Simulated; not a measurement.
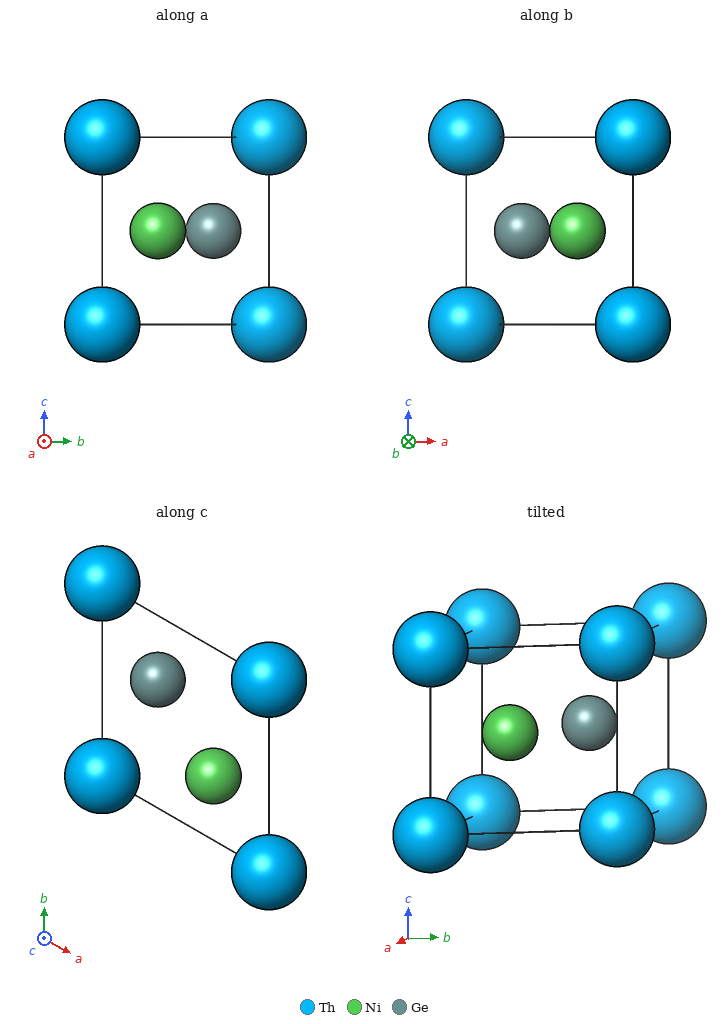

View along the a axis, along the b axis, along the c axis and slightly off an axis, drawn as a spheres-only model. Lines trace the edges of the conventional unit cell.

Lattice parameters: a = 4.146 Å, b = 4.146 Å, c = 4.032 Å, α = 90.00°, β = 90.00°, γ = 120.00°.

Express the structure as a table of Wyckoff sites.

Answer. Space group P-6m2 (No. 187).
```tsv
atom	site	x	y	z
Th	1a	0.0000	0.0000	0.0000
Ni	1f	0.6667	0.3333	0.5000
Ge	1d	0.3333	0.6667	0.5000
```

The structure was taken from a structure type filled with these elements by a generator (whether the compound takes this form wasn't checked). It was relaxed with DFT PBEsol, scalar-relativistic, plane waves, PAW under a constraint or pressure on the cell, so some stress remains.

The PBEsol fixed-volume relaxation behind this (3 atoms in its input) took 15 s on 4 threads (processor not recorded). The program was a development build.
